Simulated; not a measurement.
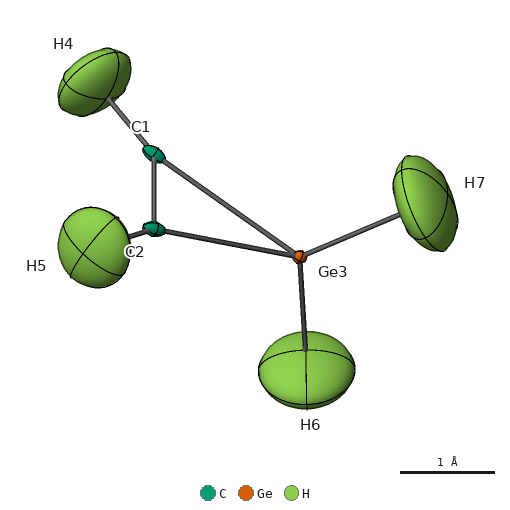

Displacement ellipsoids at the 50 % level, enlarged 2 times, from the internal vibrations of the free molecule (harmonic, no overall translation or rotation; no half-axis is drawn under 0.075 Å). Vibrations computed with RKS PBE0-D4/def2-TZVP. Temperature: 400 K.

Which atom has the largest mean-square displacement?

H6, H7, with U_eq = 0.0244 Å².

Does H7 move more along its bond or across it?

Across it: the root-mean-square amplitude is 0.087 Å along the bond and up to 0.195 Å across, since bending and torsion are softer than stretching.

Give the displacement parameters, one line for each set of equivalent atoms.

```csv
atom,U_eq (Å²),rms amplitudes (Å)
"C1, C2",0.0011,"0.026, 0.027, 0.044"
Ge3,0.00007,"0.005, 0.008, 0.011"
"H4, H5",0.0159,"0.079, 0.139, 0.149"
"H6, H7",0.0244,"0.087, 0.166, 0.195"
```

The PBE0-D4/def2-TZVP vibrational analysis behind this (7 atoms in its input) took 72 s of wall time on 2 threads of Intel Xeon 6975P-C. The host was shared with other jobs. The program was a development build.
